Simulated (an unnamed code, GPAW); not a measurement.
# A C7 chain between two Pd chains: relaxation, then transmission at several levels, part 2 of 5

Aim: the conductance of a C7 chain between two Pd chains after relaxation, and whether geometry, basis or functional moves it most.

GPAW 26.7.0 and the unnamed code; unnamed-code plane waves; relaxation of the junction with the lead ends held; PAW set soft_1 (the session's first sound run).

So far. Step 2 (Relaxing the atoms): The relaxation lowered the energy of the cell by 0.975 eV.

## (3) Plane waves, PBE

A plane-wave run comes first: its basis does not favour the atoms, so it serves as the reference for the orbital bases.

This step: unnamed-code plane waves; Landauer transmission by layers, zero bias; PAW set soft_1 (unnamed code).

Contents of input.yaml:

```yaml
crystal:
  lattice:
    - [9.0, 0.0, 0.0]
    - [0.0, 9.0, 0.0]
    - [0.0, 0.0, 48.927]
  atoms:
    - { symbol: Pd, position: [0.5, 0.5, 0.0255482658] }
    - { symbol: Pd, position: [0.5, 0.5, 0.0766447974] }
    - { symbol: Pd, position: [0.5, 0.5, 0.1277413289] }
    - { symbol: Pd, position: [0.5, 0.5, 0.1788378605] }
    - { symbol: Pd, position: [0.5, 0.5, 0.2299343921] }
    - { symbol: Pd, position: [0.5, 0.5, 0.2810309236] }
    - { symbol: Pd, position: [0.5485525708, 0.4961369589, 0.3332766073] }
    - { symbol: Pd, position: [0.4402924762, 0.5007353422, 0.3832562452] }
    - { symbol: C, position: [0.4796968563, 0.4992760213, 0.4205385948] }
    - { symbol: C, position: [0.4912174361, 0.4995938608, 0.4468143674] }
    - { symbol: C, position: [0.4962060351, 0.5003579219, 0.4733633575] }
    - { symbol: C, position: [0.4996386888, 0.5021130916, 0.4996693163] }
    - { symbol: C, position: [0.5023199123, 0.5045164653, 0.5259741411] }
    - { symbol: C, position: [0.5052109501, 0.508987368, 0.5525247274] }
    - { symbol: C, position: [0.5104669078, 0.5186902527, 0.578803673] }
    - { symbol: Pd, position: [0.5267008059, 0.552205605, 0.6162039724] }
    - { symbol: Pd, position: [0.4814753484, 0.4589604204, 0.6665259868] }
    - { symbol: Pd, position: [0.5, 0.5, 0.7189690764] }
    - { symbol: Pd, position: [0.5, 0.5, 0.7700656079] }
    - { symbol: Pd, position: [0.5, 0.5, 0.8211621395] }
    - { symbol: Pd, position: [0.5, 0.5, 0.8722586711] }
    - { symbol: Pd, position: [0.5, 0.5, 0.9233552026] }
    - { symbol: Pd, position: [0.5, 0.5, 0.9744517342] }
kpoints:
  mp_grid: { grid: [1, 1, 2] }
hamiltonian:
  xc: pbe
  pseudopotentials: { kind: paw, paw: { folder: soft_1 } }
scf:
  occupations: { method: fermi_dirac, width: 0.1 }
output:
  transmission:
    leads: [[0, 1]]
    e_range: [-2, 2]
    de: 0.025
    kmesh: [1, 1]
    reduced_basis: true
  write_potential: true
  write_density: true
  volumetric_format: npy
  elf: true
```

The run is started by

```console
$ dft run input.yaml --threads 4 --pin off --max-ram 8192MiB --backend cpu --events-out ev --progress --plain --runs-dir out
```

Numbers of over 12 decimals in the logs are rounded to 6 here.

Log:

```text
[...]
Crystal: 23 atoms, lattice volume = 3963.087 Å³
Basis set: ecut = 420 eV, 77375 PW (Γ)
Bands: 190, of which v1, the nominal top of the filled ones, is band 158 counted from 1 (157 counted from 0)
Symmetry: 1 space group operations
[...]
k-points: 2
[...]
SCF iter   1: F=—  HF=-113316.204035 eV  |F-HF|=—  |Δ(HF+E_count)|=         —  Δρ=6.05e-2  dr2=5.56e2  ethr=3.10e-3  ⟨swp⟩=10.5  Hψ=1912  notcnv=0
[...]
SCF iter  16: F=-113275.777713 eV  HF=-113275.777713 eV  |F-HF|=4.38e-8  |Δ(HF+E_count)|=   2.82e-8  Δρ=9.54e-7  dr2=7.69e-8  ethr=3.16e-11  ⟨swp⟩=24.0  Hψ=1805  notcnv=0
SCF 1 converged in 16 iterations: F = -113275.777713 eV  dr2 = 7.69e-8
[...]
transmission: 62 of 372 steps passed
transmission: 124 of 372 steps passed
[...]
transmission: 372 of 372 steps passed
WARN: The output density's exchange-correlation potential varies sharply where the density is thin. Do not read a vacuum level from v_tot or v_xc, or from such a field of the output density. On a cell that repeats whose density bears no net charge and no dipole along the vacuum's axis use v_es (v_loc + v_h of the components); under efield.dipole_correction with no amplitude use v_es + v_field, which holds any externa [...]
SCF converged after 16 iterations
Free energy (F): -113275.777713 eV
[...]
Internal energy: -113274.213672 eV  (E = F + TS)
E sigma→0 (E₀):  -113274.995693 eV
Entropy (-TS):   -1.564041 eV (-68.002 meV/atom)
Fermi energy:    -3.665312 eV
[...]
--- Band table (eV) ---
  k-point 0: bands = [... 154 lower, -3.8245, -3.7441, -3.6997, -3.6983, -3.6769, -3.6084, -3.5667, -3.5659, ... 28 higher]
  k-point 1: bands = [... 154 lower, -3.8401, -3.7472, -3.6952, -3.6853, -3.6682, -3.6063, -3.5707, -3.5696, ... 28 higher]
--- Transmission ---
  basis      : 717 plane waves across, 62 finite elements along
  points     : 1, standing for a mesh of 1 x 1
  filling    : by the input's occupations and mesh, since the crystals that have channels conduct as metals do. If one of these is a semiconductor, that mesh has misplaced its level
  energies   : 161 from -2.000000 to 2.000000 eV about the Fermi level, 0.025000 eV apart; the leads are filled to 0.000000 eV, and channels, transmission and decay are at 0.000000 eV
  crystal 0  : Pd1, at the sites [0, 1], period 2.5000 Å, over 30.00 Å; its Hamiltonian steps by up to 1.6 meV
    offset         : up to 0.0000 Å between an atom of the period and one for which it stands
    filled         : 11.2 meV under the level at which it is neutral
    channels       : 4.000000e0 a spin
    conductance    : 3.8155e14 S/m² at 300 K; may be off by some 0.0 % by where its bands' edges are placed, 0.2 % from the distance to neutral
  junction   : crystal 0 to crystal 0, 0.70 to 47.13 Å
    transmission   : 1.077254e-1 a spin
    error estimate : 2.949583e-5 a spin from the reduction of the transverse basis, at the most 3.101664e-3 at -1.650000 eV
    conductance    : 1.0011e13 S/m² at 300 K (1.0012e13 on every other energy)
    error estimate : 0.0 % from the energy spacing and 0.1 % from band edges of the leads and from resonances (wavevectors taken as independent; lower de), 0.0 % from the reduction of the transverse basis, 1.5 % from the steps of its leads' Hamiltonians or their offsets (lay more layers), 5.4 % from the distance to neutral
    resistance     : 9.7269e-2 Ω µm² beyond half of each lead's own
```

Run time: 3.4 min. Hardware: 4 threads of Intel Xeon Platinum 8488C (Sapphire Rapids), shared host; peak memory 6.5 GiB.

This step gave:

```yaml
lead_level: 0 eV from the Fermi level
transmission_at_the_fermi_level_one_spin: 0.1077
open_channels_of_the_lead_at_the_fermi_level_one_spin: 4
step_of_the_potential_along_the_lead: 1.6 meV
offset_of_the_lead: 0 Å
filling_of_the_lead_less_its_bulk_value_in_size: 11.2 meV
conductance: 0.1047 G₀
```

One spin. The transmission, zone mean by energy, zero at the Fermi level:

| energy (eV) | transmission, zone mean |
| --- | --- |
| -2.000 | 0.572 |
| -1.800 | 0.894 |
| -1.600 | 1.43 |
| -1.400 | 1.69 |
| -1.200 | 1.22 |
| -1.050 | 1.00 |
| -1.000 | 0.377 |
| -0.800 | 1.17 |
| -0.750 | 1.30 |
| -0.600 | 0.537 |
| -0.550 | 1.68 |
| -0.400 | 0.337 |
| -0.200 | 0.167 |
| 0.000 | 0.108 |
| 0.200 | 8.3e-4 |
| 0.400 | 0.00340 |
| 0.600 | 0.0660 |
| 0.650 | 0.498 |
| 0.800 | 0.00828 |
| 1.000 | 0.00142 |
| 1.200 | 5.0e-4 |
| 1.400 | 2.3e-4 |
| 1.600 | 1.1e-4 |
| 1.800 | 5.7e-5 |
| 2.000 | 2.5e-5 |

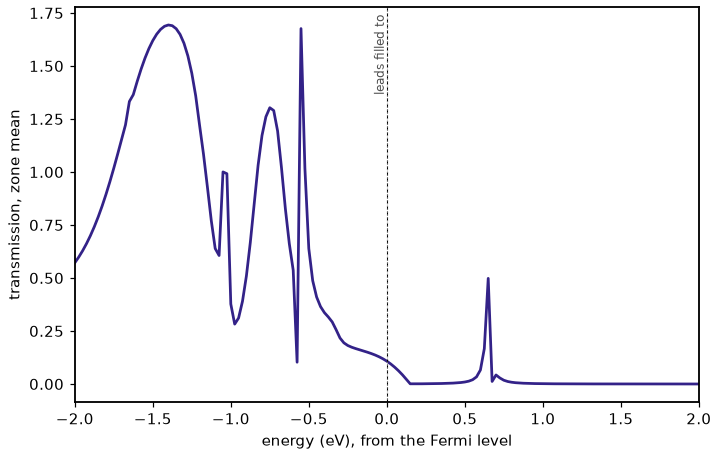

Transmission, zone mean, plotted against energy.

One spin. Table of open channels, zone mean by energy, zero at the Fermi level:

| energy (eV) | open channels, zone mean |
| --- | --- |
| -2.0000 | 3 |
| -1.7500 | 3 |
| -1.5000 | 3 |
| -1.2500 | 3 |
| -1.0000 | 5 |
| -0.7500 | 5 |
| -0.5000 | 4 |
| -0.2500 | 4 |
| 0.0000 | 4 |
| 0.2500 | 1 |
| 0.5000 | 1 |
| 0.7500 | 1 |
| 1.0000 | 1 |
| 1.2500 | 1 |
| 1.5000 | 1 |
| 1.7500 | 1 |
| 2.0000 | 1 |

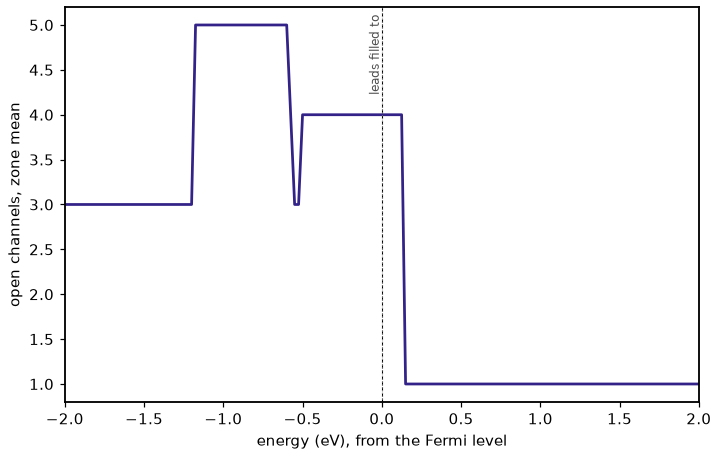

Open channels, zone mean, plotted against energy.

Crystal 0, spin -, k parallel (0, 0); distinct values, listed up to 1.5 1/Å. Table of Im kz of the slowest decaying states by energy, zero at the Fermi level:

| energy (eV) | decay 1 (Å⁻¹) | decay 2 (Å⁻¹) | decay 3 (Å⁻¹) | decay 4 (Å⁻¹) |
| --- | --- | --- | --- | --- |
| -2.000 | 0.728 | 0.818 | 0.820 | 1.35 |
| -1.500 | 0.542 | 0.543 | 0.595 | 1.30 |
| -1.000 | 0.418 | 1.25 | 1.26 | 1.37 |
| -0.500 | 0.265 | 0.265 | 1.20 | 1.21 |
| 0.000 | 0.656 | 1.15 | 1.15 | 1.26 |
| 0.500 | 0.205 | 0.205 | 0.266 | 0.825 |
| 1.000 | 0.289 | 0.289 | 0.411 | 0.932 |
| 1.500 | 0.324 | 0.324 | 0.509 | 0.957 |
| 2.000 | 0.327 | 0.327 | 0.582 | 0.884 |

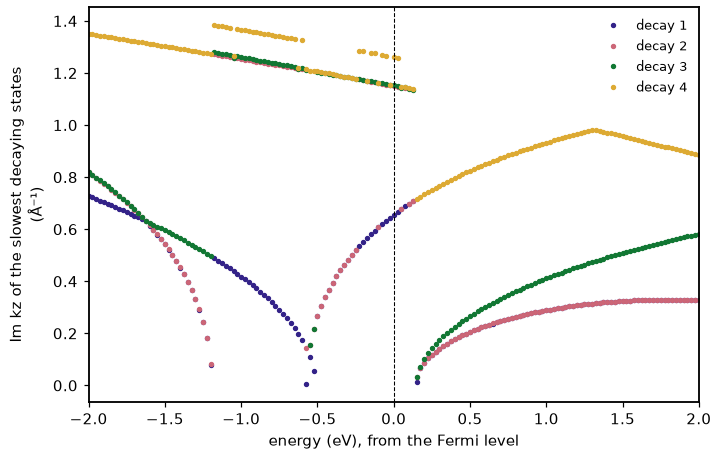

Im kz of the slowest decaying states, plotted against energy.

Crystal 0, spin -, k parallel (0, 0). Re kz of states that move upwards against energy, zero at the Fermi level:

| energy (eV) | channel 1 (Å⁻¹) | channel 2 (Å⁻¹) | channel 3 (Å⁻¹) | channel 4 (Å⁻¹) | channel 5 (Å⁻¹) |
| --- | --- | --- | --- | --- | --- |
| -2.0000 | -0.781 | -0.781 | 0.603 | - | - |
| -1.7500 | -0.694 | -0.694 | 0.646 | - | - |
| -1.5000 | -0.616 | -0.616 | 0.689 | - | - |
| -1.2500 | -0.542 | -0.542 | 0.735 | - | - |
| -1.0000 | -0.470 | -0.470 | 0.485 | 0.486 | 0.783 |
| -0.7500 | -0.399 | -0.399 | 0.818 | 0.818 | 0.837 |
| -0.5000 | -0.325 | -0.325 | 0.0762 | 0.899 | - |
| -0.2500 | -0.244 | -0.244 | 0.307 | 0.975 | - |
| 0.0000 | -0.141 | -0.141 | 0.425 | 1.08 | - |
| 0.2500 | 0.513 | - | - | - | - |
| 0.5000 | 0.584 | - | - | - | - |
| 0.7500 | 0.644 | - | - | - | - |
| 1.0000 | 0.695 | - | - | - | - |
| 1.2500 | 0.740 | - | - | - | - |
| 1.5000 | 0.781 | - | - | - | - |
| 1.7500 | 0.818 | - | - | - | - |
| 2.0000 | 0.853 | - | - | - | - |

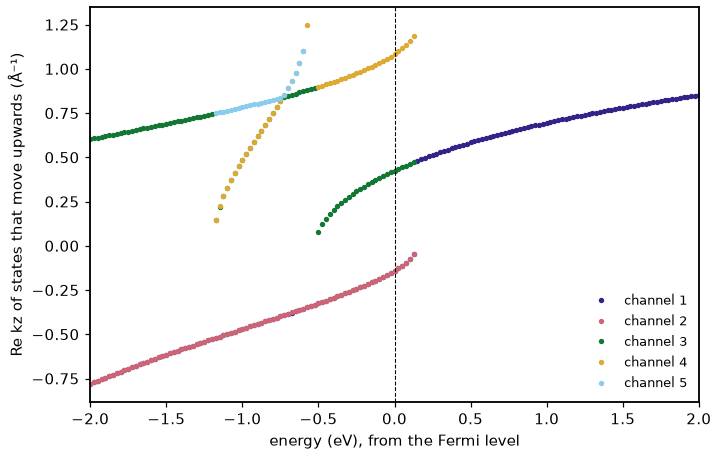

Re kz of states that move upwards, plotted against energy.

The electrostatic potential energy of an electron (with the applied field's), less the Fermi level, planar mean oscillates, so the rows of the table below give means over windows of 2.45 Å about each position, cut where the curve ends. Its first 14 maxima inside the range that stand out by 2 % of the span (Å: eV): 2.4: 5.04, 5.0: 5.04, 7.5: 5.04, 10.1: 5.03, 12.5: 5.03, 15.1: 5.02, 17.5: 4.91, 19.8: 5.18, 21.2: 5.00, 22.6: 4.88, 23.8: 4.84, 25.1: 4.82, 26.4: 4.89, 27.7: 4.99. Its first 14 minima: 1.2: 3.36, 3.8: 3.37, 6.3: 3.36, 8.7: 3.37, 11.3: 3.35, 13.7: 3.34, 16.3: 3.30, 18.8: 3.51, 20.5: 4.43, 21.9: 4.37, 23.1: 4.25, 24.5: 4.26, 25.7: 4.24, 27.0: 4.38.

Table of electrostatic potential energy of an electron (with the applied field's), less the Fermi level, planar mean by z; means over each step:

| z (Å) | electrostatic potential energy of an electron (with the applied field's), less the Fermi level, planar mean (eV) |
| --- | --- |
| 1.23 | 4.25 |
| 3.68 | 4.25 |
| 6.12 | 4.25 |
| 8.58 | 4.24 |
| 11.03 | 4.24 |
| 13.47 | 4.23 |
| 15.93 | 4.20 |
| 18.38 | 4.29 |
| 20.83 | 4.74 |
| 23.28 | 4.56 |
| 25.73 | 4.57 |
| 28.18 | 4.76 |
| 30.63 | 4.29 |
| 33.08 | 4.21 |
| 35.53 | 4.23 |
| 37.98 | 4.24 |
| 40.43 | 4.25 |
| 42.88 | 4.25 |
| 45.33 | 4.25 |
| 47.78 | 4.17 |

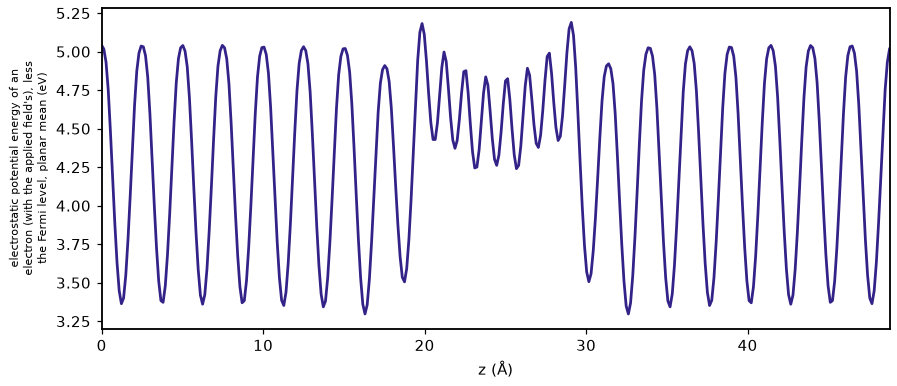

Electrostatic potential energy of an electron (with the applied field's), less the Fermi level, planar mean, plotted against z.

The valence density, planar mean oscillates, so the rows of the table below give means over windows of 2.45 Å about each position, cut where the curve ends. Its first 14 maxima inside the range that stand out by 2 % of the span (Å: e/Å³): 1.2: 0.216, 3.8: 0.215, 6.3: 0.217, 8.7: 0.215, 11.3: 0.216, 13.7: 0.216, 16.3: 0.216, 18.8: 0.218, 27.3: 0.0404, 30.2: 0.218, 32.6: 0.216, 35.2: 0.216, 37.6: 0.216, 40.2: 0.215. Its first 14 minima: 2.4: 0.0150, 5.0: 0.0149, 7.5: 0.0149, 10.1: 0.0150, 12.5: 0.0148, 15.1: 0.0138, 17.5: 0.0139, 19.8: 0.0282, 29.1: 0.0278, 31.4: 0.0137, 33.8: 0.0136, 36.4: 0.0148, 38.9: 0.0150, 41.5: 0.0149.

The valence density, planar mean by z; means over each step:

| z (Å) | valence density, planar mean (e/Å³) |
| --- | --- |
| 1.23 | 0.0904 |
| 3.68 | 0.0904 |
| 6.12 | 0.0904 |
| 8.58 | 0.0904 |
| 11.03 | 0.0903 |
| 13.47 | 0.0903 |
| 15.93 | 0.0898 |
| 18.38 | 0.0907 |
| 20.83 | 0.0364 |
| 23.28 | 0.0379 |
| 25.73 | 0.0379 |
| 28.18 | 0.0364 |
| 30.63 | 0.0903 |
| 33.08 | 0.0894 |
| 35.53 | 0.0902 |
| 37.98 | 0.0902 |
| 40.43 | 0.0903 |
| 42.88 | 0.0903 |
| 45.33 | 0.0904 |
| 47.78 | 0.0974 |

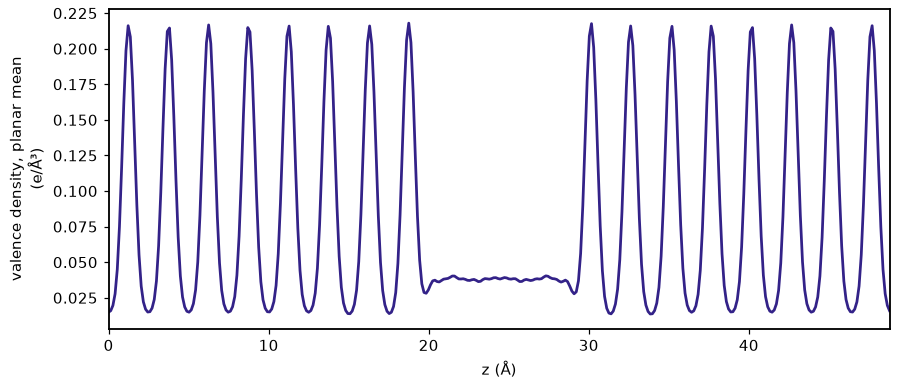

Valence density, planar mean, plotted against z.

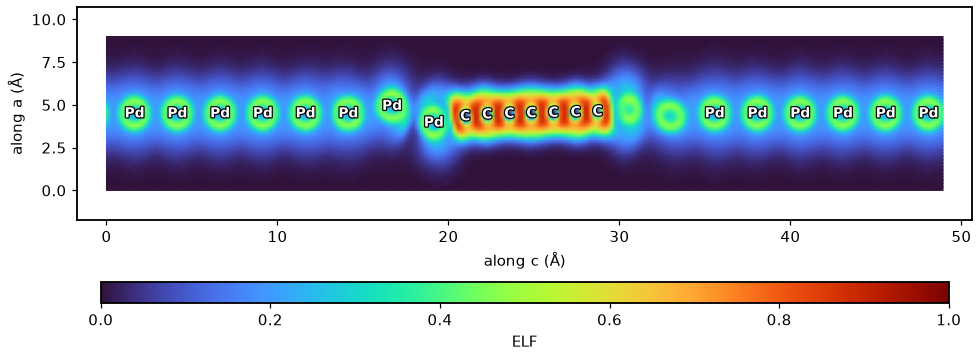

ELF in the ca plane at fractional y = 0.499, with atoms of Pd and C within 0.2 Å of it. It is the smooth field of the valence electrons, not physical close to the nuclei.

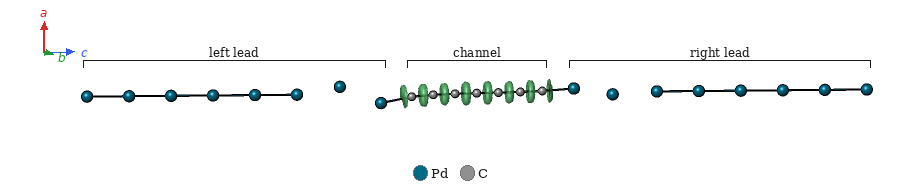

Surface of ELF = 0.81.

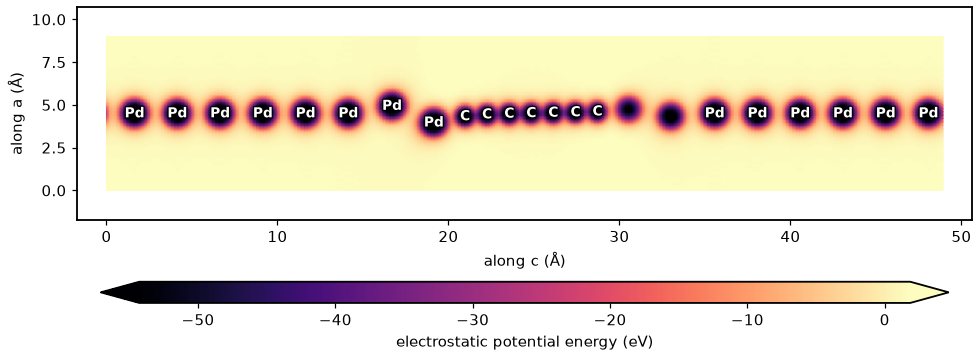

Electrostatic potential energy in the ca plane at fractional y = 0.499, with atoms of Pd and C within 0.2 Å of it. With pseudopotentials it is smooth inside the atoms' cores, unlike the true potential.

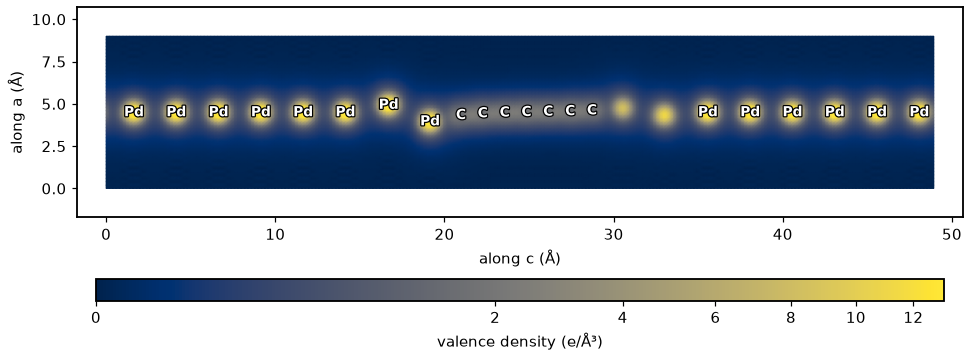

Valence density in the ca plane at fractional y = 0.499, with atoms of Pd and C within 0.2 Å of it. It is the smooth field of the valence electrons, not physical close to the nuclei. The colour scale is stretched toward low values.

The largest of the program's own error estimates on the conductance is 5.4 %. T at the Fermi level is 0.108 of 4 open channels a spin.

(Continued in part 3 of 5.)

[Logs are printed without paths, hosts, clocks, repeated set-up lines and the standing remarks that a program may print on its own settings, such as how far it seeks lower states.]

[Hosts, paths, dates, database ids (printed as entryN), source tags and the programs' standing remarks are cut or masked in the printed files.]
